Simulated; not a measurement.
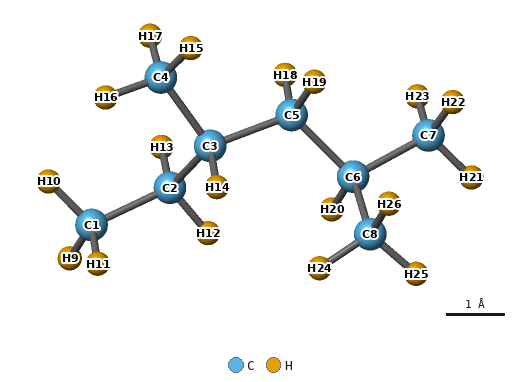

Figure 1. The structure as given in the input (ball-and-stick view, seen at a tilt; atoms are numbered from 1 in the order of the input). Bond lengths as drawn: C–C 1.54 to 1.55 Å and C–H 1.08 to 1.09 Å.

Frequency calculation, with input and output: C8H18

System: C8H18.
Method: HF/STO-3G, RHF.

The geometry was optimised with HF/STO-3G. Figures and captions count atoms from 1; the log counts them from 0 in places.

**Input**
```yaml
crystal:
  periodic: [false, false, false]
  atoms:
    - {symbol: C, position_ang: [-0.062594, -2.643205, -1.621226]}
    - {symbol: C, position_ang: [-0.166450, -1.130444, -1.339441]}
    - {symbol: C, position_ang: [-0.578363, -0.784995, 0.116982]}
    - {symbol: C, position_ang: [-1.984591, -1.333940, 0.456949]}
    - {symbol: C, position_ang: [-0.560559, 0.748385, 0.372454]}
    - {symbol: C, position_ang: [0.814470, 1.459824, 0.248859]}
    - {symbol: C, position_ang: [0.627807, 2.981914, 0.452407]}
    - {symbol: C, position_ang: [1.856341, 0.911987, 1.250717]}
    - {symbol: H, position_ang: [0.330388, -2.809638, -2.619880]}
    - {symbol: H, position_ang: [-1.031088, -3.127737, -1.558480]}
    - {symbol: H, position_ang: [0.604943, -3.122461, -0.911175]}
    - {symbol: H, position_ang: [0.800562, -0.680703, -1.548716]}
    - {symbol: H, position_ang: [-0.881534, -0.684927, -2.028630]}
    - {symbol: H, position_ang: [0.132767, -1.259221, 0.792217]}
    - {symbol: H, position_ang: [-2.262777, -1.057068, 1.469137]}
    - {symbol: H, position_ang: [-2.011596, -2.415947, 0.387254]}
    - {symbol: H, position_ang: [-2.729780, -0.929519, -0.221588]}
    - {symbol: H, position_ang: [-1.253417, 1.220557, -0.321550]}
    - {symbol: H, position_ang: [-0.946341, 0.929778, 1.373726]}
    - {symbol: H, position_ang: [1.201302, 1.309354, -0.758065]}
    - {symbol: H, position_ang: [1.572849, 3.502578, 0.330678]}
    - {symbol: H, position_ang: [0.249618, 3.193218, 1.448205]}
    - {symbol: H, position_ang: [-0.076515, 3.382230, -0.270488]}
    - {symbol: H, position_ang: [2.084516, -0.129793, 1.052199]}
    - {symbol: H, position_ang: [2.780747, 1.476873, 1.177701]}
    - {symbol: H, position_ang: [1.489395, 0.993100, 2.269555]}
basis:
  gaussian:
    orbitals: STO-3G
magnetization:
  spin_polarized: false
hamiltonian:
  xc: hf
phonons:
  temperatures: {t_min: 298.15, t_max: 298.15, t_step: 1}
```

Hardware: 1 thread of AMD EPYC (Zen 5), 192 GiB of memory available, shared host.

Launched with:
```bash
dft run run.yaml --threads 1 --pin off --max-ram 2610MiB --events-out events.jsonl --progress --plain --runs-dir runs
```

**What the program printed**
```
Functional definition: HF
  name "HF"
  exchange = exact_x
  correlation = 0
892 factors; integrals over basis functions are off by at most 1.4e-5 eV
mean field evaluation 1: about -8427.7544 eV, gradient 1.8e1 eV
mean field evaluation 2: about -8428.2186 eV, gradient 1.8e1 eV
mean field evaluation 4: about -8429.5936 eV, gradient 5.9e-1 eV
mean field evaluation 8: about -8429.5940 eV, gradient 5.5e-6 eV
mean field -8429.59395182 eV, -309.7818639453 hartree, gradient 3.2e-5 eV, S^2 0.000000; 0 other end points of the search recorded, 0 dependent functions left out
the calculation of the forces begins
reference -8429.59395182 eV, -309.7818639453 hartree; 33, 33 occupied and 25, 25 virtual orbitals, 892 factors
these checks for a lower state are left out or cut short: stability, starts, cluster_reference, orbital_swaps, neighbouring_geometries, increment
892 factors; integrals over basis functions are off by at most 1.4e-5 eV
mean field evaluation 16: about -8429.5937 eV, gradient 7.8e-7 eV
mean field -8429.59368991 eV, -309.7818543203 hartree, gradient 7.8e-7 eV, S^2 0.000000; 0 other end points of the search recorded, 0 dependent functions left out
[... from here on the field's lines of each further geometry are left out, up to the last ...]
the calculation of the forces begins
reference -8429.59382238 eV, -309.7818591886 hartree; 33, 33 occupied and 25, 25 virtual orbitals, 892 factors
these checks for a lower state are left out or cut short: stability, starts, cluster_reference, orbital_swaps, neighbouring_geometries, increment
892 factors; integrals over basis functions are off by at most 1.4e-5 eV
mean field -8429.59382052 eV, -309.7818591201 hartree, gradient 7.8e-7 eV, S^2 0.000000; 0 other end points of the search recorded, 0 dependent functions left out
the calculation of the forces begins
reference -8429.59382052 eV, -309.7818591201 hartree; 33, 33 occupied and 25, 25 virtual orbitals, 892 factors
Total energy: -8429.59395182 eV, -309.7818639453 hartree
Atom 0 at    -0.062594    -2.643205    -1.621226 Å, force    -0.000110     0.000583     0.000204 eV/Å
Atom 1 at    -0.166450    -1.130444    -1.339441 Å, force    -0.000363     0.000270    -0.000445 eV/Å
Atom 2 at    -0.578363    -0.784995     0.116982 Å, force     0.000515     0.000123     0.000260 eV/Å
Atom 3 at    -1.984591    -1.333940     0.456949 Å, force     0.000103     0.000066    -0.000269 eV/Å
Atom 4 at    -0.560559     0.748385     0.372454 Å, force    -0.000566     0.000387    -0.000669 eV/Å
Atom 5 at     0.814470     1.459824     0.248859 Å, force    -0.000625    -0.001528     0.000526 eV/Å
Atom 6 at     0.627807     2.981914     0.452407 Å, force     0.000554    -0.000282     0.000473 eV/Å
Atom 7 at     1.856341     0.911987     1.250717 Å, force     0.000635     0.000608     0.000285 eV/Å
Atom 8 at     0.330388    -2.809638    -2.619880 Å, force     0.000325    -0.000106    -0.000603 eV/Å
Atom 9 at    -1.031088    -3.127737    -1.558480 Å, force    -0.000502    -0.000330     0.000078 eV/Å
Atom 10 at     0.604943    -3.122461    -0.911175 Å, force     0.000545    -0.000357     0.000481 eV/Å
Atom 11 at     0.800562    -0.680703    -1.548716 Å, force     0.000227     0.000067    -0.000017 eV/Å
Atom 12 at    -0.881534    -0.684927    -2.028630 Å, force    -0.000117    -0.000057     0.000008 eV/Å
Atom 13 at     0.132767    -1.259221     0.792217 Å, force    -0.000129    -0.000220     0.000157 eV/Å
Atom 14 at    -2.262777    -1.057068     1.469137 Å, force    -0.000204     0.000043     0.000544 eV/Å
Atom 15 at    -2.011596    -2.415947     0.387254 Å, force     0.000131    -0.000282     0.000030 eV/Å
Atom 16 at    -2.729780    -0.929519    -0.221588 Å, force    -0.000383     0.000174    -0.000225 eV/Å
Atom 17 at    -1.253417     1.220557    -0.321550 Å, force    -0.000305     0.000050    -0.000053 eV/Å
Atom 18 at    -0.946341     0.929778     1.373726 Å, force     0.000045     0.000044     0.000026 eV/Å
Atom 19 at     1.201302     1.309354    -0.758065 Å, force     0.000360     0.000037    -0.000576 eV/Å
Atom 20 at     1.572849     3.502578     0.330678 Å, force     0.000254     0.000124    -0.000133 eV/Å
Atom 21 at     0.249618     3.193218     1.448205 Å, force    -0.000270     0.000239     0.000628 eV/Å
Atom 22 at    -0.076515     3.382230    -0.270488 Å, force    -0.000483     0.000284    -0.000596 eV/Å
Atom 23 at     2.084516    -0.129793     1.052199 Å, force     0.000039     0.000107    -0.000470 eV/Å
Atom 24 at     2.780747     1.476873     1.177701 Å, force     0.000415    -0.000224     0.000168 eV/Å
Atom 25 at     1.489395     0.993100     2.269555 Å, force    -0.000093     0.000180     0.000190 eV/Å
Dipole moment:     0.004871     0.002629    -0.005016 e Å
Vibrations: 32.88 67.51 123.67 181.85 221.22 235.73 248.54 264.74 308.34 351.16 379.87 453.22 470.23 522.18 581.82 906.84 944.25 964.70 1057.21 1102.68 1113.73 1152.73 1157.68 1174.90 1198.20 1253.07 1265.86 1322.13 1393.71 1398.10 1417.30 1429.53 1503.45 1547.17 1563.06 1611.89 1635.34 1652.83 1707.63 1724.42 1742.41 1746.79 1748.93 1750.96 1826.94 1832.90 1837.01 1839.59 1839.98 1841.80 1844.80 1847.13 1847.86 1853.23 3565.68 3569.30 3569.50 3571.85 3599.47 3610.61 3651.52 3653.55 3715.18 3726.35 3748.77 3748.88 3749.82 3750.36 3750.82 3756.50 3757.15 3761.34 cm⁻¹, zero-point energy 8.015475 eV
```

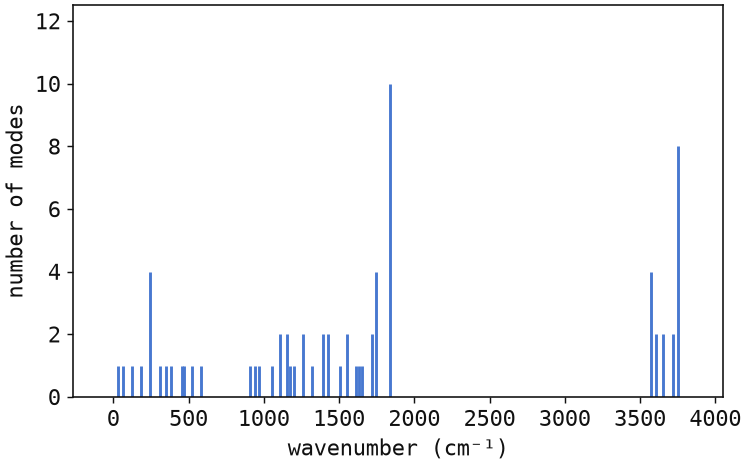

Figure 2. Harmonic vibrational wavenumbers from the force constants; neighbouring modes closer than 17 cm⁻¹ are counted in one stick. 72 modes from 33 to 3761 cm⁻¹, none imaginary.

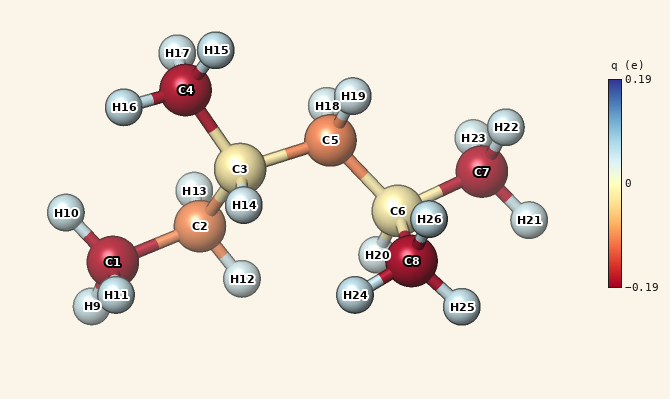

Figure 3. Mulliken charges, as the colour of each atom (ball-and-stick view, seen on its broad side; atoms are numbered from 1 in the order of the input). By element: C −0.18 to −0.02 and H +0.05 to +0.06 e.

**Results in brief**

| quantity | value |
| --- | --- |
| outcome | converged |
| total energy | −309.781864 hartree |
| basis functions | 58 |
| largest force | 0.002 eV/Å |
| zero-point energy | 0.294563 hartree |
| dipole moment | 0.04 D |
| wavenumbers, lowest and highest | 33 and 3761 cm⁻¹ |
| wall time | 5.3 min |
| peak memory | 0.15 GiB |
